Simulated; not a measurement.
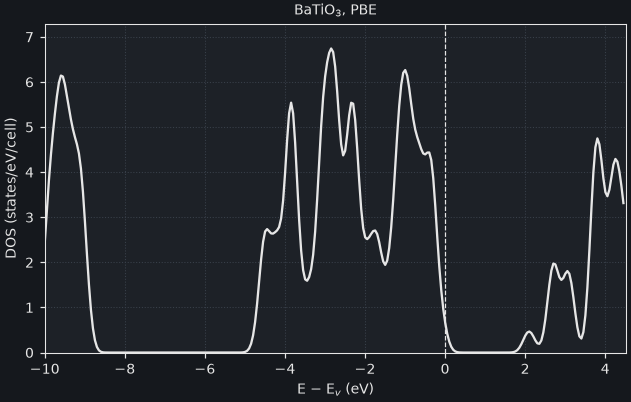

Density of states. Energies are counted from the top of the valence band. The curve is built from the levels of the k mesh with Gaussians 0.3 eV wide, which also blur the band edges.

Calculation on BaTiO3, space group Pm-3m, 5 atoms in the cell, cubic perovskite type, hydrostatic strain −4.0%.

Computed with an electronic-structure code: DFT, PBE, plane waves, PAW, no spin polarisation, 6×6×6 k mesh.

Question: Is there a gap at the Fermi level, and how wide?

Answer: There is a gap; over the k points computed it is 2.01 eV (direct among those points).

Question: How wide is the upper valence band?

Answer: The upper group of valence states starts about 4.7 eV under the valence-band top, with a gap beneath it; it holds about 18 electrons a cell.

The cell is at 32 GPa in this functional.

The PBE single point behind this (5 atoms in its input) took 1 s (wall time) on 2 threads of AMD EPYC 7R13 (Zen 3), with a peak memory of 0.49 GiB. The host was shared, so the time is rough. The program was a development build.
